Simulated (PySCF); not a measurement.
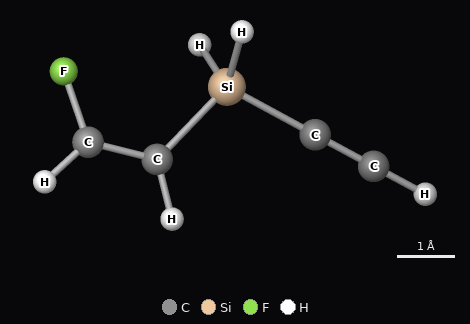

Figure 1. The structure as given in the input (ball-and-stick view, seen at a tilt). Bond lengths as drawn: C–C 1.22 to 1.33 Å, C–F 1.33 Å, C–H 1.08 to 1.10 Å, C–Si 1.84 to 1.87 Å and H–Si 1.49 Å.

# Core-level calculation, with input and output: C4H5FSi

- system: C4H5FSi
- method: delta-SCF UKS B3LYP, pcX-2 on the ionised atom, pcseg-1 elsewhere, spin-free X2C (PySCF 2.14.0)

Figures and captions count atoms from 1; the log counts them from 0 in places.

## The input
```
{"job": {"kind": "xps", "xc": "B3LYP"}, "charge": 0, "multiplicity": 1}
C      2.985047    -0.868915     0.555433
C      1.953528    -0.227660     0.481095
Si     0.398610     0.744385     0.367459
C     -1.022353    -0.445852     0.122534
C     -2.287394    -0.047117     0.029805
F     -2.627908     1.238948     0.106099
H      3.897765    -1.434624     0.620140
H      0.232517     1.532110     1.623393
H      0.510210     1.695172    -0.776824
H     -0.839219    -1.521413     0.047852
H     -3.162370    -0.690663    -0.112612
```

The first line tells a small driver script what to run in PySCF; the rest is the geometry in Å.

Run on 1 CPU thread, shared host.

Launched with:
```bash
OMP_NUM_THREADS=1 python <driver script> task.json out
```

## The program's output
```
ground state, core basis on atom 0 (C), 144 functions
  cycle   1  E = -545.29254723  |g| = 5.55e-01
  cycle   2  E = -545.23449115  |g| = 7.46e-01
  cycle   3  E = -545.35608880  |g| = 1.51e-01
  cycle   4  E = -545.36119656  |g| = 6.58e-02
  cycle   5  E = -545.36210720  |g| = 2.55e-02
  cycle   6  E = -545.36226325  |g| = 5.80e-03
  cycle   7  E = -545.36226965  |g| = 2.65e-03
  cycle   8  E = -545.36227178  |g| = 2.39e-04
  E(ground) = -545.36200961 Eh
hole in C 1s of atom 0
  cycle   1  E = -534.10873780  |g| = 1.51e+00
  cycle   2  E = -531.72455289  |g| = 2.25e+00
[... 99 cycles left out ...]
  cycle   2  E = -516.83718073  |g| = 2.67e+00
  cycle   3  E = -515.63580304  |g| = 2.32e+00
  cycle   4  E = -519.76455461  |g| = 6.13e-01
  cycle   5  E = -519.81079008  |g| = 4.88e-01
  cycle   6  E = -519.93359927  |g| = 1.38e-01
  cycle   7  E = -519.94049977  |g| = 7.52e-02
  cycle   8  E = -519.94355918  |g| = 1.43e-02
  cycle   9  E = -519.94364442  |g| = 3.10e-03
  cycle  10  E = -519.94364996  |g| = 1.07e-03
  cycle  11  E = -519.94365059  |g| = 2.47e-04
  E(ion) = -519.94345070 Eh   <S^2> = 0.7548   hole on atom = 1.000   binding energy = 692.963 eV
```

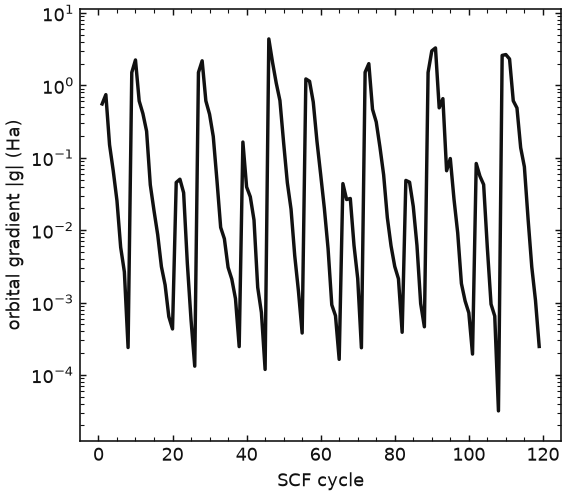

Figure 2. Convergence of the self-consistent field: orbital gradient |g| against the SCF cycle. All cycles printed in the log are drawn one after another.

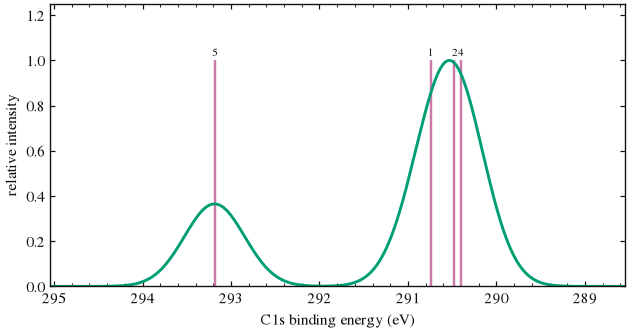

Figure 3. C1s binding energies by ΔSCF of the atoms computed, labelled by atom number, with a Gaussian envelope of 0.8 eV full width. They run from 290.40 eV (atom 4) to 293.19 eV (atom 5).

## Results in brief

- outcome: converged
- wall time: 52 s
- peak memory: 0.56 GiB

Hardware: one thread of Arm Neoverse V1. The machine was shared with other jobs.
